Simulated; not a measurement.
Run report: BNH3Cl3, nudged elastic band

System: BNH3Cl3.
Method: RKS CAM-B3LYP-D4/def2-SVP.

One setting was made poor on purpose. It belongs to a series of runs on one base structure; here: an input spoilt on purpose.

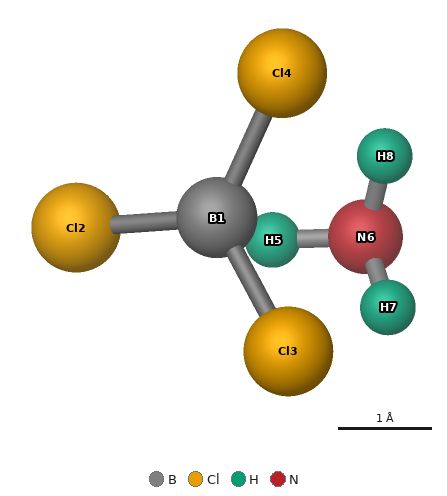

Fig. 1: The input geometry (ball-and-stick view, seen at a tilt; atoms are numbered from 1 in the order of the input). Bond lengths as drawn: B–Cl 1.74 Å and H–N 1.02 Å.

The input
```yaml
crystal:
  periodic: [false, false, false]
  atoms:
    - { symbol: B, position_ang: [0.668066, 0.677798, -1.090816] }
    - { symbol: Cl, position_ang: [2.09882, 0.896585, -0.117802] }
    - { symbol: Cl, position_ang: [0.508955, -0.734966, -2.101114] }
    - { symbol: Cl, position_ang: [-0.56579, 1.910236, -1.115572] }
    - { symbol: H, position_ang: [0.135416, -0.532277, 1.579624] }
    - { symbol: "N", position_ang: [-0.804234, -0.815977, 1.312988] }
    - { symbol: H, position_ang: [-0.727416, -1.420144, 0.498444] }
    - { symbol: H, position_ang: [-1.313916, 0.018847, 1.034248] }
basis:
  gaussian: { orbitals: def2-SVP }
hamiltonian:
  xc: cam_b3lyp
  dispersion: d4
neb:
  order_check: false
  images: 7
  f_tol: 0.2
  max_iterations: 8
  final_atoms:
    - { symbol: B, position_ang: [-0.44590299, 0.15403177, -0.90013152] }
    - { symbol: Cl, position_ang: [2.39256379, 0.48707729, 1.29546391] }
    - { symbol: Cl, position_ang: [0.28786373, -0.8166193, -2.16837582] }
    - { symbol: Cl, position_ang: [-0.80002974, 1.85413995, -1.17188016] }
    - { symbol: H, position_ang: [1.18223727, 0.09467729, 1.05013668] }
    - { symbol: "N", position_ang: [-0.72312604, -0.42312929, 0.34423363] }
    - { symbol: H, position_ang: [-0.64291152, -1.42233198, 0.49626467] }
    - { symbol: H, position_ang: [-1.2507935, 0.07225629, 1.0542886] }
  initial_path: idpp
  relax_end_points: true
```

Hardware: 2 threads of AMD EPYC (Zen 5), 16 GiB of memory available, shared host.

Launched with:
```bash
dft run input.yaml --threads 2 --pin off --max-ram 3072MiB --backend cpu --events-out ev --progress --plain --runs-dir out
```

Output
```
Error: invalid value for `basis.gaussian`: such a run doesn't read neb.relax_end_points; remove what it names
```

What the run reported

- outcome: refused by the program

What went wrong

The program refused the input: “invalid value for `basis.gaussian`: such a run doesn't read neb.relax_end_points; remove what it names” A deliberately poor setting: bad input.

Time and hardware: the CAM-B3LYP-D4/def2-SVP path search behind this (8 atoms in its input) lasted 0.02 s of wall time on 2 threads of AMD EPYC 9R45 (Zen 5). The machine was shared, and the program was a development build.
